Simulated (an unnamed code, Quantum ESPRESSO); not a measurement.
# HfO2(111): the 4πα/A, ions held at a withheld member of a series

How the rows were computed: Quantum ESPRESSO 7.5, PBE, GBRV ultrasoft. Free-standing symmetric slabs with 16 Å of vacuum in the starting cell; all atoms relax without a field to tight forces. A sawtooth field of 0.1 V/Å with dipole correction is then applied with the ions held (f1) and with the ions free (r1). Fixed occupations. The slabs take the lattice constants of the bulk relaxed by the same program. The series steps the number of trilayers.

```tsv
number of trilayers	4πα/A, ions held (Å)
2 trilayers	5.187
3 trilayers	7.563
5 trilayers	12.296
6 trilayers	14.689
7 trilayers	17.052
```

One more run was made and is withheld. What is the 4πα/A, ions held at 4 trilayers?

**Worked estimate.** The rows at 3 trilayers and 5 trilayers give a slope of (12.296 − (7.563))/(5 − (3)) = 2.366, so a straight line gives 9.929 Å. A parabola through these and the row at 2 trilayers gives 9.933 Å.

**Check.** 9.933 Å. The line misses by −0.004 and the parabola by 0.000 Å. Both misses are under 5 % of the step from the nearer row.

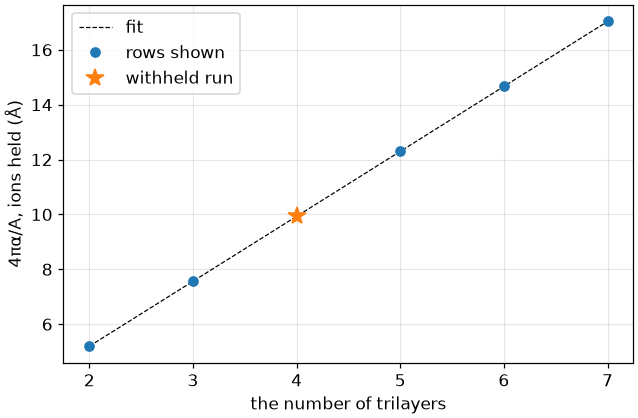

The rows shown, the fit and the withheld run.

Caveats: Surface layers answer otherwise than the interior, so permittivities come from the slope against thickness; semilocal gaps overscreen; 1×1 cells forbid distortions that need a larger cell.

Wall times in the study that this comes from, which may hold more runs than are used here (PBE, HfO2, 6 to 21 atoms), all on 8 MPI ranks of Arm Neoverse N1, shared host:

| program | run | k-mesh | cutoff | runs | wall time |
| --- | --- | --- | --- | --- | --- |
| Quantum ESPRESSO's pw.x | relaxation of atoms | 6×6×1 | 40 Ry | 12 | 2.2 to 27 min each |
| Quantum ESPRESSO's pw.x | SCF | 6×6×1 | 40 Ry | 12 | 27 s to 4.6 min each |
| Quantum ESPRESSO's pp.x | post-processing | – | – | 18 | 1.3 to 1.6 s each |

Each time is that of one step. Some steps read the files of earlier runs, which need not all be listed here.

[Logs are printed without paths, hosts, clocks, repeated set-up lines and the standing remarks that a program may print on its own settings, such as how far it seeks lower states.]
